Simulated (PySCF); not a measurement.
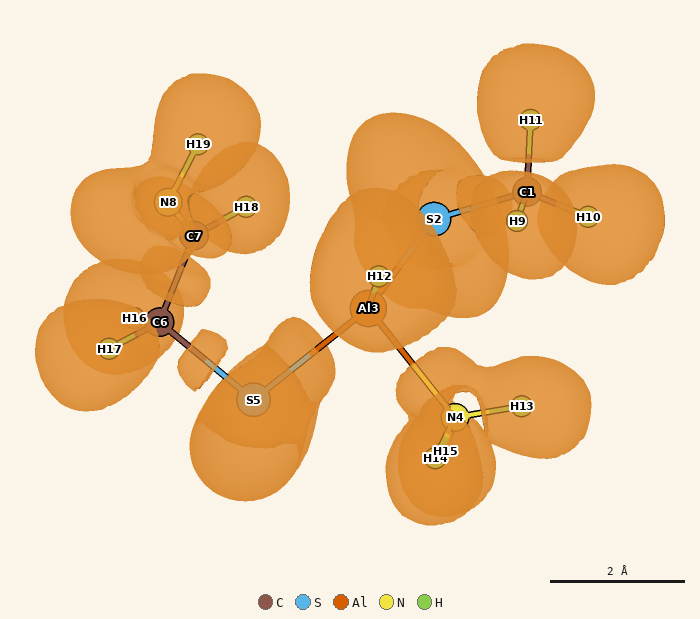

Figure 1: C₃H₁₁AlN₂S₂. Isosurface of the ELF at 0.75 (orange), seen across its widest extent. Core shells and regions of very low density are left out.

Geometry: GFN2-xTB.

Theory: PySCF 2.14.0, PBE0/pcSseg-1, SCF density, gas phase, non-relativistic.

The calculation's input:

```
{"job": {"kind": "nmr", "xc": "PBE0", "basis": "pcSseg-1"}, "charge": 0, "multiplicity": 1}
C     -2.440983     1.766568    -0.440874
S     -1.378114     1.293809     0.967489
Al    -0.294050    -0.280621    -0.172545
N     -1.770371    -1.743135    -0.373182
S      1.104895    -1.804848     0.675910
C      2.632416    -0.823031     0.898758
C      2.409103     0.480561     0.237473
N      3.079937     0.833999    -0.756518
H     -2.145148     1.229913    -1.342015
H     -3.473213     1.545997    -0.185376
H     -2.327264     2.833852    -0.600885
H     -0.073641     0.086284    -1.650164
H     -2.695743    -1.467482    -0.697528
H     -1.406685    -2.450781    -1.009782
H     -1.874880    -2.189118     0.541490
H      2.797103    -0.716910     1.971056
H      3.453979    -1.367373     0.436341
H      1.569396     1.060287     0.689145
H      2.823460     1.721281    -1.181091
```

Command:

```sh
OMP_NUM_THREADS=1 python probes_run.py task.json out
```

**Identify the bonds, lone pairs and shells in this picture.**

The ELF exceeds this value in one region between bonded C–C atoms (shared pairs), two regions between bonded C–S atoms (shared pairs), seven regions around hydrogen nuclei, two regions on S in which the atom's valence shell and bonds are merged and two joined regions spread over several atoms (H, N), in which their bonds and any lone pairs are merged.

Values along some short contacts:
C–N (1.25 Å): the ELF peaks at about 0.90 between the atoms; a multiple bond. C–C (1.48 Å): the ELF peaks at about 0.95 between the atoms: localised, covalent bonding.

Timing: the PBE0/pcSseg-1 NMR shielding run behind this (19 atoms in its input) took 57 s of wall time on one thread of Arm Neoverse V1, with a peak memory of 0.94 GiB. The host was shared with other jobs.
